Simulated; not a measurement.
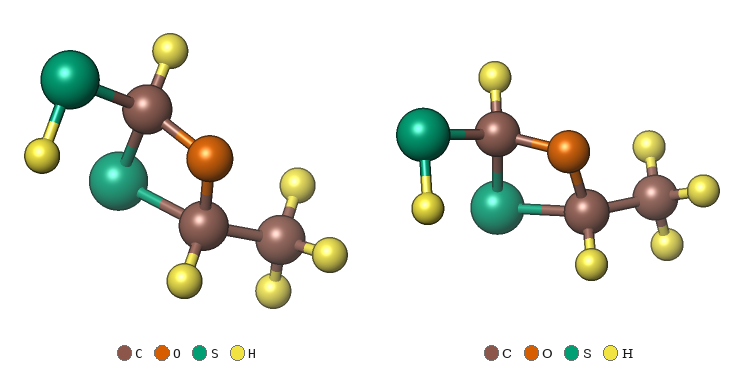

Simulated data, not a measurement (program: the program).

Two views of one molecule.

Description:

Formula C₃H₆OS₂. SMILES: `C[C@H]1O[C@H](S)S1`. Independent rings (smallest set): 1 of 4 members. Among its groups: ether, thiol, thioether. The point group is C1. Coordination, clear cases only: 1 C tetrahedral; 1 O bent; 2 S bent.

The run behind this (12 atoms in its input) needed 17 s on 2 threads of AMD EPYC 7R13. The host was shared, so the time is rough. The program was a development build.
